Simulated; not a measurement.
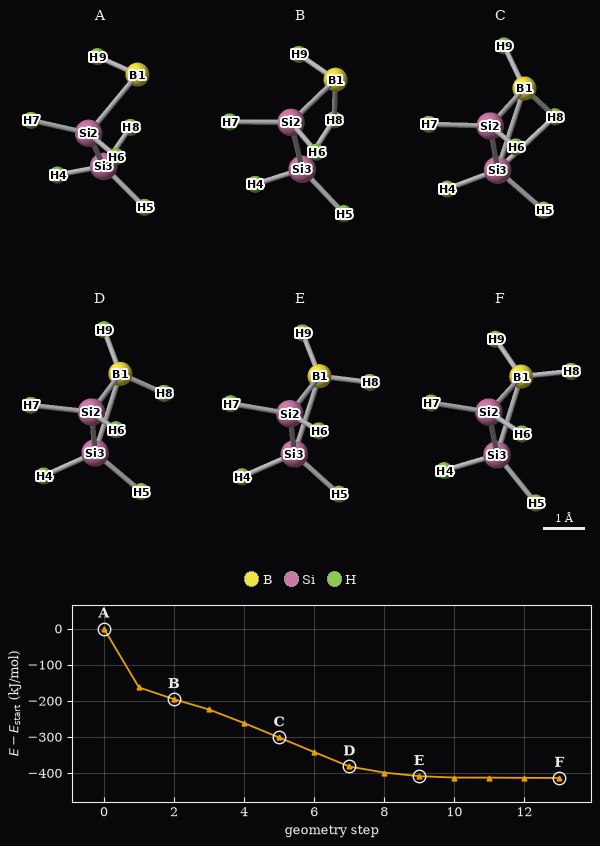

Frames of a relaxation of BSi₂H₆ (charge −1), marked on the history of the run. The picture is a ball-and-stick view, seen from a free direction.

Computed with RKS PBE-D4/def2-SVPD. Settings: force threshold 0.03 eV/Å; at most 250 steps.

Question: What happens along the run?

Answer: H8 moves most after the best rigid fit: 1.66 Å. Largest moves by element: H 1.66 Å, B 0.65 Å, Si 0.30 Å. Some distances before and after: Si3–H8 1.347 → 2.773 Å, B1–H8 1.712 → 1.228 Å, B1–Si3 2.435 → 2.050 Å, Si2–Si3 2.006 → 2.333 Å. New bonds form, among them: B1–H8 (1.71 → 1.23 Å). Bonds break, among them: Si3–H8 (1.35 → 2.77 Å). Bond angles that change, for instance: Si2–B1–H9 90.5° → 117.7°, B1–Si2–Si3 68.0° → 55.3°, H4–Si3–H5 117.1° → 107.3°. Among other motions, torsion angles change about B1–Si2 by about 25°. Over 13 geometry steps the energy falls by 413.4 kJ/mol. The largest force component goes from 4.3 to 0.028 eV/Å. Cost: 11 s on 2 threads of AMD EPYC 9R45 96-Core, on a shared host. From step 0 to 2: Si and H atoms move most (0.30 Å), energy −195.4 kJ/mol. From step 2 to 5: H8 moves most (0.54 Å), energy −106.0 kJ/mol. From step 5 to 7: H8 moves most (0.39 Å), energy −80.3 kJ/mol. From step 7 to 9: H8 moves most (0.38 Å), energy −26.8 kJ/mol. From step 9 to 13: H5 moves most (0.31 Å), energy −4.87 kJ/mol.

| step | E − E(0), kJ/mol | largest force component, eV/Å |
| --- | --- | --- |
| 0 | 0.00 | 4.2640 |
| 1 | -162.74 | 1.5829 |
| 2 | -195.39 | 1.0899 |
| 3 | -223.88 | 1.1078 |
| 4 | -261.41 | 1.3678 |
| 5 | -301.38 | 1.7501 |
| 6 | -341.69 | 1.7205 |
| 7 | -381.70 | 0.7504 |
| 8 | -398.56 | 0.9661 |
| 9 | -408.53 | 0.2740 |
| 10 | -412.39 | 0.1427 |
| 11 | -412.55 | 0.1137 |
| 12 | -413.16 | 0.0839 |
| 13 | -413.40 | 0.0282 |
